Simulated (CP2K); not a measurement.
# BSiH7O (SMILES [BH3-][OH+][SiH3]) at PM6

What is the vertical ionisation energy of BSiH7O at PM6? 

Program for the calculation: CP2K 2026.2.

3 further runs of the same task are left out: 3 set aside as unsound or not needed.

### Step 1. The molecule

BSiH7O: 10 atoms, total charge 0, spin state singlet. As SMILES, `[BH3-][OH+][SiH3]`. The shape is that of a GFN2-xTB optimisation.

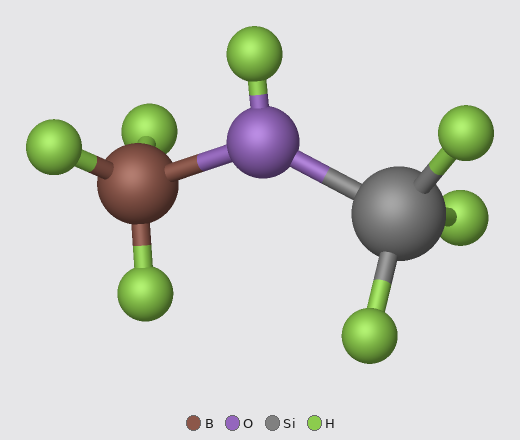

Viewed from a chosen angle; boron brown, oxygen purple, silicon grey, hydrogen green.

### Step 2. The energy at PM6

File mol.inp:

```
&global
   project_name mol
   run_type ENERGY
   print_level MEDIUM
&end global
&force_eval
   method QS
   &dft
      &qs
         method PM6
         eps_default 1.0E-10
         &se
            &coulomb
               cutoff [angstrom] 50
               rc_range [angstrom] 0
            &end coulomb
            &exchange
               cutoff [angstrom] 50
               rc_range [angstrom] 0
            &end exchange
         &end se
      &end qs
      &poisson
         periodic NONE
         poisson_solver ANALYTIC
      &end poisson
      &scf
         scf_guess ATOMIC
         eps_scf 1.0E-06
         max_scf 150
         added_mos 2
         &diagonalization
            algorithm STANDARD
         &end diagonalization
         &mixing
            method DIRECT_P_MIXING
            alpha 0.4
         &end mixing
      &end scf
      &print
         &moments
            periodic F
            reference COM
            max_moment 1
         &end moments
         &mo ON
            energies T
            occupation_numbers T
            ndigits 6
            &each
               qs_scf 0
            &end each
            add_last NUMERIC
         &end mo
         &hirshfeld OFF
         &end hirshfeld
      &end print
   &end dft
   &subsys
      &cell
         abc 14 13.8 13.5
         periodic NONE
      &end cell
      &coord
         B     -1.114150     0.743250    -0.722980
         O      0.402740     0.167470    -0.361100
         Si     0.882430    -0.738280     0.936960
         H     -1.583030    -0.093250    -1.424600
         H     -0.896020     1.772410    -1.271870
         H     -1.647450     0.846920     0.327710
         H      0.857610     0.139750    -1.202060
         H      0.220770    -2.040330     0.922790
         H      0.555870     0.071780     2.098780
         H      2.321240    -0.869720     0.696370
      &end coord
      &topology
         &center_coordinates
         &end center_coordinates
      &end topology
   &end subsys
&end force_eval
```

Started as:

```
OMP_NUM_THREADS=1 cp2k.psmp -i mol.inp > mol.out 2>&1
```

The log of the run:

```text
CP2K| version string:                                       CP2K version 2026.2
[...]
 GLOBAL| Method name                                                        CP2K
[...]
 GLOBAL| Run type                                                         ENERGY
[...]
                             - Atoms:                                         10
[...]
                             - Spherical basis functions:                     24
[...]
 Number of electrons:                                                         20
[...]
     1 P_Mix/Diag. 0.40E+00    0.0     0.74787299       -13.9847462104 -1.40E+01
[...]
    17 DIIS/Diag.  0.20E-06    0.0     0.00000030       -18.9313280214 -8.22E-12
  *** SCF run converged in    17 steps ***
  Core-core repulsion energy [eV]:                            942.02530897482563
  Core Hamiltonian energy [eV]:                              -808.29858971746887
  Two-electron integral energy [eV]:                        -1297.74870592567163
  Electronic energy [eV]:                                   -1457.17294268030491
  Total energy [eV]:                                         -515.14763370547917
  Atomic reference energy [eV]:                               512.80383600543939
  Heat of formation [kcal/mol]:                               -54.04926325237390
[...]
 SE_DIPOLE| Moment [Debye]         -3.86181147       2.07335508      -0.48546335
 SE_DIPOLE| Derivative [a.u.]       0.00000000       0.00000000       0.00000000
 ENERGY| Total FORCE_EVAL ( QS ) energy [hartree]            -18.931328021428786
[...]
```

It took 0.28 s on 1 thread of Arm Neoverse V1, shared host.

### Step 3. The doublet cation at the same level

File run.inp:

```
&GLOBAL
    PROJECT_NAME run
    RUN_TYPE ENERGY
    PRINT_LEVEL MEDIUM
&END GLOBAL

&FORCE_EVAL
    METHOD Quickstep
    &DFT
        CHARGE 1
        MULTIPLICITY 2
        SPIN_POLARIZED T
        &QS
            METHOD PM6
            EPS_DEFAULT 1.0E-10
            &SE
                &COULOMB
                    CUTOFF [angstrom] 50
                    RC_RANGE [angstrom] 0
                &END COULOMB
                &EXCHANGE
                    CUTOFF [angstrom] 50
                    RC_RANGE [angstrom] 0
                &END EXCHANGE
            &END SE
        &END QS
        &POISSON
            PERIODIC NONE
            POISSON_SOLVER ANALYTIC
        &END POISSON
        &SCF
            SCF_GUESS ATOMIC
            EPS_SCF 1.0E-06
            MAX_SCF 100
            ADDED_MOS 2
            &DIAGONALIZATION
                ALGORITHM STANDARD
            &END DIAGONALIZATION
            &MIXING
                METHOD DIRECT_P_MIXING
                ALPHA 0.4
            &END MIXING
        &END SCF
        &PRINT
            &MOMENTS
                PERIODIC F
                REFERENCE COM
                MAX_MOMENT 1
            &END MOMENTS
            &MO ON
                ENERGIES T
                OCCUPATION_NUMBERS T
                NDIGITS 6
                &EACH
                    QS_SCF 0
                &END EACH
                ADD_LAST NUMERIC
            &END MO
            &HIRSHFELD OFF
            &END HIRSHFELD
        &END PRINT
    &END DFT
    &SUBSYS
        &CELL
            ABC 14 13.8 13.5
            PERIODIC NONE
        &END CELL
        &COORD
            B     -1.114150     0.743250    -0.722980
            O      0.402740     0.167470    -0.361100
            Si     0.882430    -0.738280     0.936960
            H     -1.583030    -0.093250    -1.424600
            H     -0.896020     1.772410    -1.271870
            H     -1.647450     0.846920     0.327710
            H      0.857610     0.139750    -1.202060
            H      0.220770    -2.040330     0.922790
            H      0.555870     0.071780     2.098780
            H      2.321240    -0.869720     0.696370
        &END COORD
        &TOPOLOGY
            &CENTER_COORDINATES
            &END CENTER_COORDINATES
        &END TOPOLOGY
    &END SUBSYS
&END FORCE_EVAL
```

Started as:

```
OMP_NUM_THREADS=1 cp2k.psmp run.inp > run.out
```

The log of the run:

```text
CP2K| version string:                                       CP2K version 2026.2
[...]
 GLOBAL| Method name                                                        CP2K
[...]
 GLOBAL| Run type                                                         ENERGY
[...]
                             - Atoms:                                         10
[...]
                             - Spherical basis functions:                     24
[...]
 Number of electrons:                                                         10
[...]
     1 P_Mix/Diag. 0.40E+00    0.0     0.37707199       -13.6900915990 -1.37E+01
[...]
    32 DIIS/Diag.  0.11E-06    0.0     0.00000096       -18.5580964226 -5.41E-12
  *** SCF run converged in    32 steps ***
  Core-core repulsion energy [eV]:                            942.02530897482563
  Core Hamiltonian energy [eV]:                              -788.17856151371416
  Two-electron integral energy [eV]:                        -1317.67646572799435
  Electronic energy [eV]:                                   -1447.01679437771122
  Total energy [eV]:                                         -504.99148540288570
  Atomic reference energy [eV]:                               512.80383600543939
  Heat of formation [kcal/mol]:                               180.15709902356775
[...]
 SE_DIPOLE| Moment [Debye]          2.00196462      -1.19261098       4.22559383
 SE_DIPOLE| Derivative [a.u.]       0.00000000       0.00000000       0.00000000
 ENERGY| Total FORCE_EVAL ( QS ) energy [hartree]            -18.558096422619585
[...]
```

Run time: 0.34 s. Hardware: 1 thread of Arm Neoverse V1, shared host.

### Step 4. What came out

At PM6:

```
                                          quantity           value
                      singlet BSiH7O: total energy    -18.93133 Eh
                     singlet BSiH7O: dipole moment          4.41 D
                       singlet BSiH7O: HOMO energy       -10.45 eV
                       singlet BSiH7O: LUMO energy        -0.69 eV
                     singlet BSiH7O: HOMO–LUMO gap         9.76 eV
                 singlet BSiH7O: heat of formation  -54.0 kcal/mol
                      doublet cation: total energy    -18.55810 Eh
doublet cation: HOMO energy (highest over α and β)       -15.72 eV
 doublet cation: LUMO energy (lowest over α and β)        -9.87 eV
                 doublet cation: heat of formation  180.2 kcal/mol
vertical ionisation energy (to the doublet cation)       10.156 eV
```

In words: The vertical ionisation energy comes to 10.16 eV (234 kcal/mol).
